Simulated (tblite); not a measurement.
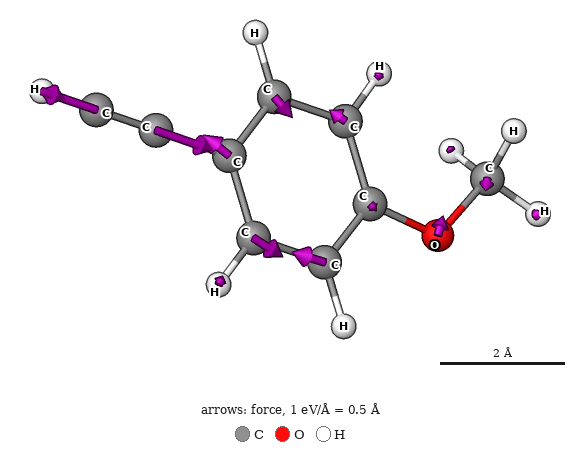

Starting geometry of C₉H₈O with the computed forces as purple arrows. The picture is a ball-and-stick view, seen at a tilt.

These are results of GFN2-xTB geometry optimisation, gas phase in tblite, not measurements. 

What follows when this structure is relaxed?

It isn't relaxed: the largest force vector, on a C atom, is 2.31 eV/Å. The final displacements follow the starting forces only in part (cosine between the two patterns 0.44). The atom that moves furthest after the best rigid fit is an H atom (0.055 Å). By element the largest moves are H 0.055 Å, O 0.029 Å, C 0.024 Å. Among the contacts that change: C–C 1.407 → 1.376 Å, C–C 1.444 → 1.415 Å, C–H 1.077 → 1.049 Å, C–O 1.427 → 1.406 Å. After 16 geometry steps the energy has fallen by 2.16 kcal/mol.

Run time: the GFN2-xTB geometry optimisation behind this (18 atoms in its input) took 0.12 s of wall time on one thread of Arm Neoverse V1, with a peak memory of 0.18 GiB. The host was shared, so the time is rough.
